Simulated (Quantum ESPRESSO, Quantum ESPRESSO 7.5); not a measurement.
## 1T-VSe2, 1 layer: parallel layout and speed

Wanted: time, iterations and memory of 1T-VSe2, 1 layer by layout of ranks, pools and threads.

Method: plane-wave DFT, PBE, SSSP efficiency pseudopotentials, in Quantum ESPRESSO 7.5.

**1. The starting structure**

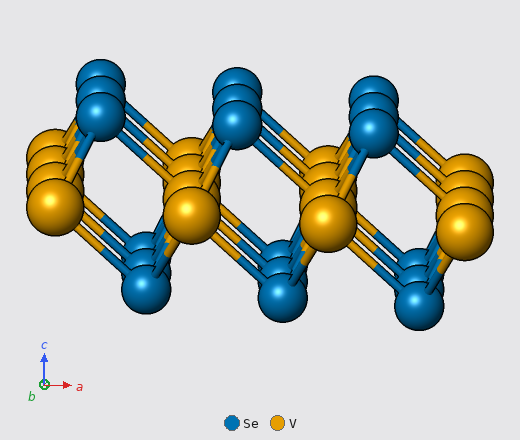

The cell as given, nearly edge on (selenium blue, vanadium orange). 3×3×1 cells are drawn. Some periodic images of atoms are drawn too.

The cell holds 3 atoms: 2 Se and 1 V. Its edges and angles: a = 3.330 Å, b = 3.330 Å, c = 20.492 Å, α = 90.0°, β = 90.0°, γ = 120.0°. It derives from VSe2. Vacuum lies along c.

**2. Self-consistent run: 4 ranks, 4 pools, 1 thread a rank**

The first run is the reference of the series.

c0.in reads:

```
&control
  prefix = 'c0'
  outdir = './out'
  pseudo_dir = './pseudo'
  calculation = 'scf'
  tprnfor = .true.
/
&system
  ibrav = 0
  nat = 3
  ntyp = 2
  ecutwfc = 45
  ecutrho = 360
  occupations = 'smearing'
  smearing = 'fd'
  degauss = 0.004
  assume_isolated = 'esm'
  esm_bc = 'bc1'
  nspin = 2
  starting_magnetization(2) = 0.17
/
&electrons
  conv_thr = 1e-07
  mixing_beta = 0.4
  electron_maxstep = 120
  mixing_mode = 'local-TF'
/
ATOMIC_SPECIES
  Se  78.9710  Se_pbe_v1.uspp.F.UPF
  V   50.9415  v_pbe_v1.4.uspp.F.UPF
CELL_PARAMETERS angstrom
  3.33000000000000 0.00000000000000 0.00000000000000
  -1.66500000000000 2.88386459460218 0.00000000000000
  0.00000000000000 0.00000000000000 20.49176688798093
ATOMIC_POSITIONS crystal
  Se  0.666666666667 0.333333333333 -0.085199263369
  V   0.000000000000 0.000000000000 0.000000000000
  Se  0.333333333333 0.666666666667 0.085199263369
K_POINTS automatic
  12 12 1 0 0 0
```

Command:

```sh
$ OMP_NUM_THREADS=1 mpirun -n 4 pw.x -nk 4 -in c0.in > c0.out
```

The program printed:

```text
Program PWSCF v.7.5 starts
[citation notice left out]

     Parallel version (MPI & OpenMP), running on       4 processor cores
     Number of MPI processes:                 4
     Threads/MPI process:                     1

     MPI processes distributed on     1 nodes
[...]
Current dimensions of program PWSCF are:
     Max number of different atomic species (ntypx) = 10
     Max number of k-points (npk) =  40000
     Max angular momentum in pseudopotentials (lmaxx) =  4
     Message from routine setup:
     using ibrav=0 with symmetry is DISCOURAGED, use correct ibrav instead

     K-points division:     npool     =       4
     Subspace diagonalization in iterative solution of the eigenvalue problem:
     a serial algorithm will be used

     G-vector sticks info
     --------------------
     sticks:   dense  smooth     PW     G-vecs:    dense   smooth      PW
     Sum         967     499    151               152843    54363    9073

     Using Slab Decomposition

     bravais-lattice index     =            0
     lattice parameter (alat)  =       6.2928  a.u.
     unit-cell volume          =    1327.9909 (a.u.)^3
     number of atoms/cell      =            3
     number of atomic types    =            2
     number of electrons       =        25.00
     number of Kohn-Sham states=           17
     kinetic-energy cutoff     =      45.0000  Ry
     charge density cutoff     =     360.0000  Ry
     scf convergence threshold =      1.0E-07
     mixing beta               =       0.4000
     number of iterations used =            8  local-TF  mixing
     Exchange-correlation=  SLA  PW   PBX  PBC
                           (   1   4   3   4   0   0   0)

     Effective Screening Medium Method
     =================================
     Boundary Conditions: Vacuum-Slab-Vacuum
     total charge in unit cell        =   0.0000
     grid points for fit at edges     =        4

     celldm(1)=   6.292788  celldm(2)=   0.000000  celldm(3)=   0.000000
     celldm(4)=   0.000000  celldm(5)=   0.000000  celldm(6)=   0.000000

     crystal axes: (cart. coord. in units of alat)
               a(1) = (   1.000000   0.000000   0.000000 )
               a(2) = (  -0.500000   0.866025   0.000000 )
               a(3) = (   0.000000   0.000000   6.153684 )

     reciprocal axes: (cart. coord. in units 2 pi/alat)
               b(1) = (  1.000000  0.577350 -0.000000 )
               b(2) = (  0.000000  1.154701  0.000000 )
               b(3) = (  0.000000 -0.000000  0.162504 )

     PseudoPot. # 1 for Se read from file:
     ./pseudo/Se_pbe_v1.uspp.F.UPF
     Pseudo is Ultrasoft + core correction, Zval =  6.0
     Generated by new atomic code, or converted to UPF format
     Using radial grid of  877 points,  6 beta functions with:
                l(1) =   0
                l(2) =   0
                l(3) =   1
                l(4) =   1
                l(5) =   2
                l(6) =   2
     Q(r) pseudized with  8 coefficients,  rinner =    1.300   1.300   1.300
                                                       1.300   1.300

     PseudoPot. # 2 for V  read from file:
     ./pseudo/v_pbe_v1.4.uspp.F.UPF
     Pseudo is Ultrasoft + core correction, Zval = 13.0
     Generated by new atomic code, or converted to UPF format
     Using radial grid of  853 points,  6 beta functions with:
                l(1) =   0
                l(2) =   0
                l(3) =   1
                l(4) =   1
                l(5) =   2
                l(6) =   2
     Q(r) pseudized with  8 coefficients,  rinner =    1.100   1.100   1.100
                                                       1.100   1.100

     atomic species   valence    mass     pseudopotential
     Se                6.00    78.97100     Se( 1.00)
     V                13.00    50.94150     V ( 1.00)

     Starting magnetic structure
     atomic species   magnetization
     Se              0.000
     V               0.170

     12 Sym. Ops., with inversion, found

   Cartesian axes

     site n.     atom                  positions (alat units)
         1        Se     tau(   1) = (   0.5000000   0.2886751  -0.5242893  )
         2        V      tau(   2) = (   0.0000000   0.0000000   0.0000000  )
         3        Se     tau(   3) = (  -0.0000000   0.5773503   0.5242893  )

     number of k points=    19  Fermi-Dirac smearing, width (Ry)=  0.0040
                       cart. coord. in units 2pi/alat
        k(    1) = (   0.0000000   0.0000000   0.0000000), wk =   0.0069444
        k(    2) = (   0.0000000   0.0962250   0.0000000), wk =   0.0416667
        k(    3) = (   0.0000000   0.1924501   0.0000000), wk =   0.0416667
        k(    4) = (   0.0000000   0.2886751   0.0000000), wk =   0.0416667
        k(    5) = (   0.0000000   0.3849002   0.0000000), wk =   0.0416667
        k(    6) = (   0.0000000   0.4811252   0.0000000), wk =   0.0416667
        k(    7) = (   0.0000000  -0.5773503   0.0000000), wk =   0.0208333
        k(    8) = (   0.0833333   0.1443376   0.0000000), wk =   0.0416667
        k(    9) = (   0.0833333   0.2405626   0.0000000), wk =   0.0833333
        k(   10) = (   0.0833333   0.3367877   0.0000000), wk =   0.0833333
[...]
k(   19) = (   0.3333333   0.5773503   0.0000000), wk =   0.0138889

     Dense  grid:   152843 G-vectors     FFT dimensions: (  40,  40, 240)

     Smooth grid:    54363 G-vectors     FFT dimensions: (  27,  27, 180)

     Estimated max dynamical RAM per process >     296.76 MB

     Estimated total dynamical RAM >     963.15 MB
     Generating pointlists ...
     new r_m :   0.3217 (alat units)  2.0244 (a.u.) for type    1
     new r_m :   0.3217 (alat units)  2.0244 (a.u.) for type    2

     Initial potential from superposition of free atoms

     starting charge      24.9986, renormalised to      25.0000

     negative rho (up, down):  5.796E-04 4.074E-04
     Starting wfcs are   18 randomized atomic wfcs

     total cpu time spent up to now is        2.1 secs

     per-process dynamical memory:   120.6 Mb

     Self-consistent Calculation

     iteration #  1     ecut=    45.00 Ry     beta= 0.40
     Davidson diagonalization with overlap
     ethr =  1.00E-02,  avg # of iterations =  1.8

     Threshold (ethr) on eigenvalues was too large:
     Diagonalizing with lowered threshold

     Davidson diagonalization with overlap
     ethr =  1.77E-04,  avg # of iterations =  8.2

     negative rho (up, down):  3.322E-04 4.569E-04

     total cpu time spent up to now is       10.0 secs

[...]
iteration #  8     ecut=    45.00 Ry     beta= 0.40
[...]
negative rho (up, down):  2.224E-04 6.324E-04

[...]
total energy              =    -232.41416242 Ry
     estimated scf accuracy    <       0.00717564 Ry

     total magnetization       =     0.78 Bohr mag/cell
     absolute magnetization    =     1.18 Bohr mag/cell

     iteration #  9     ecut=    45.00 Ry     beta= 0.40
[...]
negative rho (up, down):  2.354E-04 6.212E-04

[...]
total energy              =    -232.41132302 Ry
     estimated scf accuracy    <       0.00777622 Ry

     total magnetization       =     0.78 Bohr mag/cell
     absolute magnetization    =     1.19 Bohr mag/cell

     iteration # 10     ecut=    45.00 Ry     beta= 0.40
[...]
negative rho (up, down):  8.695E-04 1.240E-03

[...]
total energy              =    -232.41259081 Ry
     estimated scf accuracy    <       0.00088943 Ry

     total magnetization       =     0.75 Bohr mag/cell
     absolute magnetization    =     1.12 Bohr mag/cell

     iteration # 11     ecut=    45.00 Ry     beta= 0.40
[...]
negative rho (up, down):  5.744E-04 9.313E-04

[...]
total energy              =    -232.41119387 Ry
     estimated scf accuracy    <       0.00986333 Ry

     total magnetization       =     0.73 Bohr mag/cell
     absolute magnetization    =     1.06 Bohr mag/cell

     iteration # 12     ecut=    45.00 Ry     beta= 0.40
[...]
negative rho (up, down):  1.255E-03 1.636E-03

[...]
total energy              =    -232.41245271 Ry
     estimated scf accuracy    <       0.00044732 Ry

     total magnetization       =     0.76 Bohr mag/cell
     absolute magnetization    =     1.14 Bohr mag/cell

     iteration # 13     ecut=    45.00 Ry     beta= 0.40
[...]
negative rho (up, down):  9.642E-04 1.327E-03

[...]
total energy              =    -232.41249731 Ry
     estimated scf accuracy    <       0.00005795 Ry

     total magnetization       =     0.75 Bohr mag/cell
     absolute magnetization    =     1.10 Bohr mag/cell

     iteration # 14     ecut=    45.00 Ry     beta= 0.40
[...]
negative rho (up, down):  6.091E-04 9.420E-04

[...]
total energy              =    -232.41242208 Ry
     estimated scf accuracy    <       0.00001990 Ry

     total magnetization       =     0.74 Bohr mag/cell
     absolute magnetization    =     1.07 Bohr mag/cell

     iteration # 15     ecut=    45.00 Ry     beta= 0.40
[...]
negative rho (up, down):  4.945E-04 8.222E-04

[...]
total energy              =    -232.41238871 Ry
     estimated scf accuracy    <       0.00000790 Ry

     total magnetization       =     0.74 Bohr mag/cell
     absolute magnetization    =     1.07 Bohr mag/cell

     iteration # 16     ecut=    45.00 Ry     beta= 0.40
[...]
negative rho (up, down):  4.502E-04 7.761E-04

[...]
total energy              =    -232.41236711 Ry
     estimated scf accuracy    <       0.00000226 Ry

     total magnetization       =     0.74 Bohr mag/cell
     absolute magnetization    =     1.07 Bohr mag/cell

     iteration # 17     ecut=    45.00 Ry     beta= 0.40
[...]
negative rho (up, down):  4.463E-04 7.715E-04

[...]
total energy              =    -232.41236419 Ry
     estimated scf accuracy    <       0.00000888 Ry

     total magnetization       =     0.74 Bohr mag/cell
     absolute magnetization    =     1.07 Bohr mag/cell

     iteration # 18     ecut=    45.00 Ry     beta= 0.40
[...]
negative rho (up, down):  4.394E-04 7.625E-04

[...]
total energy              =    -232.41235644 Ry
     estimated scf accuracy    <       0.00000204 Ry

     total magnetization       =     0.74 Bohr mag/cell
     absolute magnetization    =     1.07 Bohr mag/cell

     iteration # 19     ecut=    45.00 Ry     beta= 0.40
[...]
negative rho (up, down):  4.481E-04 7.717E-04

[...]
total energy              =    -232.41235638 Ry
     estimated scf accuracy    <       0.00000026 Ry

     total magnetization       =     0.74 Bohr mag/cell
     absolute magnetization    =     1.07 Bohr mag/cell

     iteration # 20     ecut=    45.00 Ry     beta= 0.40
[...]
negative rho (up, down):  4.422E-04 7.657E-04

     Magnetic moment per site  (integrated on atomic sphere of radius R)
     atom   1 (R=0.322)  charge=  3.9276  magn= -0.0615
     atom   2 (R=0.322)  charge= 11.0512  magn=  0.7770
     atom   3 (R=0.322)  charge=  3.9276  magn= -0.0615

[...]
End of self-consistent calculation

 ------ SPIN UP ------------

          k = 0.0000 0.0000 0.0000 (  6827 PWs)   bands (ev):

   -70.0816 -43.8957 -43.8957 -43.8454 -18.9857 -18.3871 -10.0917  -7.3477
    -6.6513  -6.6513  -5.5246  -5.2579  -5.2579  -3.8219  -3.8219  -2.1398
    -2.1398

          k = 0.0000 0.0962 0.0000 (  6783 PWs)   bands (ev):

   -70.0811 -43.9009 -43.8970 -43.8445 -18.8981 -18.3221  -9.9831  -7.5215
    -6.6264  -6.5960  -5.6300  -5.3939  -5.3769  -4.1561  -3.8064  -2.5932
    -2.2236

          k = 0.0000 0.1925 0.0000 (  6799 PWs)   bands (ev):

   -70.0798 -43.9151 -43.9004 -43.8419 -18.6451 -18.1357  -9.6717  -7.9075
    -6.7280  -6.5920  -6.3945  -5.6047  -5.4981  -4.4507  -3.8513  -3.2500
    -2.3808

          k = 0.0000 0.2887 0.0000 (  6756 PWs)   bands (ev):

   -70.0779 -43.9345 -43.9051 -43.8384 -18.2592 -17.8568  -9.2207  -8.4178
    -7.8581  -6.7834  -6.6591  -5.7124  -5.6910  -4.4792  -4.0258  -3.3343
    -2.4825

          k = 0.0000 0.3849 0.0000 (  6762 PWs)   bands (ev):

   -70.0761 -43.9537 -43.9097 -43.8348 -17.8092 -17.5408  -9.3109  -8.9344
    -8.5025  -7.1403  -6.8363  -5.8991  -5.6510  -4.3372  -4.2399  -2.9768
    -2.5238

          k = 0.0000 0.4811 0.0000 (  6770 PWs)   bands (ev):

   -70.0747 -43.9678 -43.9132 -43.8323 -17.4218 -17.2748 -10.1252  -9.4241
    -8.1834  -7.2914  -6.9933  -6.0308  -5.5600  -4.3873  -4.1640  -2.5672
    -2.5400

[...]
the Fermi energy is    -4.9152 ev

!    total energy              =    -232.41235277 Ry
     estimated scf accuracy    <       0.00000010 Ry
     smearing contrib. (-TS)   =      -0.00112023 Ry
     internal energy E=F+TS    =    -232.41123254 Ry

     The total energy is F=E-TS. E is the sum of the following terms:
     one-electron contribution =     579.83912981 Ry
     hartree contribution      =    -293.23749815 Ry
     xc contribution           =     -78.87221806 Ry
     ewald contribution        =    -440.14064615 Ry

     total magnetization       =     0.74 Bohr mag/cell
     absolute magnetization    =     1.07 Bohr mag/cell

     convergence has been achieved in  20 iterations

     negative rho (up, down):  4.422E-04 7.657E-04

     Forces acting on atoms (cartesian axes, Ry/au):

     atom    1 type  1   force =     0.00000000    0.00000000    0.06395815
     atom    2 type  2   force =    -0.00000000    0.00000000    0.00000000
     atom    3 type  1   force =     0.00000000    0.00000000   -0.06395815

     Total force =     0.090450     Total SCF correction =     0.000854

[...]
=------------------------------------------------------------------------------=
   JOB DONE.
=------------------------------------------------------------------------------=
[...]
```

It took 89 s on 4 MPI ranks of Arm Neoverse V1, shared host; peak memory 1.1 GiB; 6 min of CPU time.

Numbers from this step:

```
free energy                                                    : -3162.1311 eV
energy at zero smearing                                        : -3162.1235 eV
Fermi energy                                                   : -4.915 eV
magnetization                                                  : 0.74 μB
absolute magnetization                                         : 1.07 μB
site moments                                                   : -0.0615, 0.777, -0.0615 μB
vacuum line at the lower end of the cell, over the Fermi level : 4.915 eV
vacuum line at the upper end of the cell, over the Fermi level : 4.915 eV
```

Electrostatic potential energy of an electron; zero at the Fermi level. The potential energy, planar mean by z:

```csv
z (Å),"potential energy, planar mean (eV)"
-10,4.92
-9,4.92
-8,4.92
-7,4.92
-6,4.91
-5,4.91
-4,4.86
-3,3.70
-2,-12.7
-1,-3.40
0,-14.0
1,-3.40
2,-12.7
3,3.70
4,4.86
5,4.91
6,4.91
7,4.92
8,4.92
9,4.92
10,4.92
```

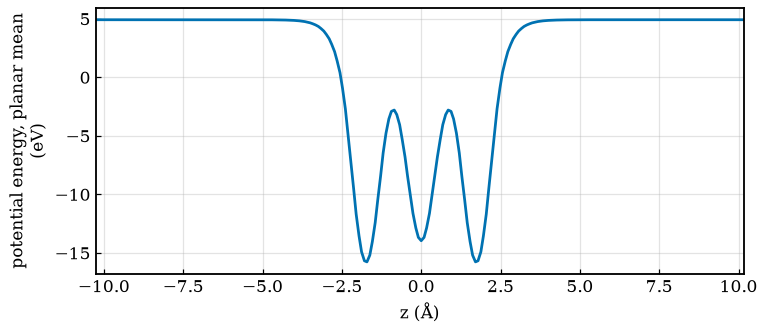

Potential energy, planar mean against z.

The program's own clock; routines nest. Time by routine:

```
  routine  wall time (s)  calls
    PWSCF          88.86      1
electrons          85.85      1
  c_bands          50.85     21
  cegterg          44.72    210
    h_psi          36.97   1211
     fftw          35.26  27602
 vloc_psi          32.73   1211
 sum_band          15.57     21
 v_of_rho            7.1     21
  mix_rho            6.7     21
     newd           5.77     21
     ffts           4.12   2125
      fft           3.27    540
   calbec           2.72   1461
```

The vacuum levels are read from the outermost 0.7 Å of the cell on either side.

The run needed 20 iterations to bring the estimated error under 1e-07 Ry; the largest force on any atom, held or free, is 1.64 eV/Å, so this geometry is far from relaxed and its levels are not those of the real material. The cell keeps a moment of 0.7 μB.

Inside the slab this potential holds the local part of the pseudopotentials, which can be repulsive at the nuclei; only its value in the vacuum has a meaning of its own.

(Part 1 of 4 ends here.)

[Logs are printed without paths, hosts, clocks, repeated set-up lines and the standing remarks that a program may print on its own settings, such as how far it seeks lower states.]

[Hosts, paths, dates, database ids (printed as entryN), source tags and the programs' standing remarks are cut or masked in the printed files.]

[Maps of the electrostatic potential energy from the unnamed code leave out the sawtooth potential of an applied field or a dipole correction, so their vacuum need not be flat; planar profiles and work functions include it.]
